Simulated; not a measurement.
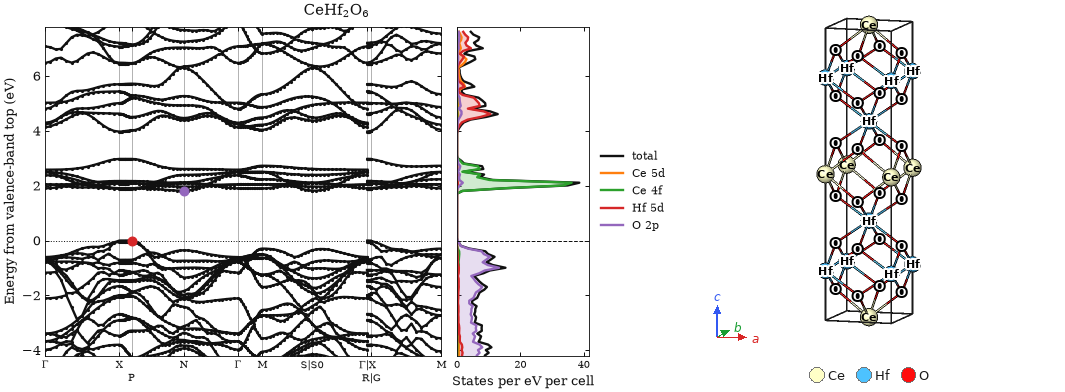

Band structure and density of states of CeHf2O6, space group I4/mmm (No. 139), 9 atoms in the cell, beside the structure. Computed with an electronic-structure code: DFT PBE, scalar-relativistic, plane waves, PAW, no spin polarisation, 10×10×10 k mesh, Gaussian smearing of 0.02 eV. Energies are counted from the top of the valence band. The partial curves are projected on Löwdin-orthogonalised atomic shells.

A semiconductor. The gap along this path is 1.81 eV and indirect, from the valence-band top at P to the conduction-band bottom at N; the smallest direct gap is 1.89 eV, at P. The top valence level at P is a single band, not degenerate (spin aside). The next level lies only 0.05 eV lower. The top valence band spans 0.6 eV and the lowest conduction band 0.2 eV. The direct gaps are 2.50 eV at Γ, 2.17 eV at N and 1.89 eV at X.

The structure is an invented one, so it need not be a known or stable phase. Spin-orbit coupling is left out, which matters for Hf.

Time and hardware: the PBE single point behind this (9 atoms in its input) needed 3.9 min of wall time on one thread of Intel Xeon at 2.7 GHz, with a peak memory of 1.4 GiB. The host was shared with other jobs. The program was a development build.
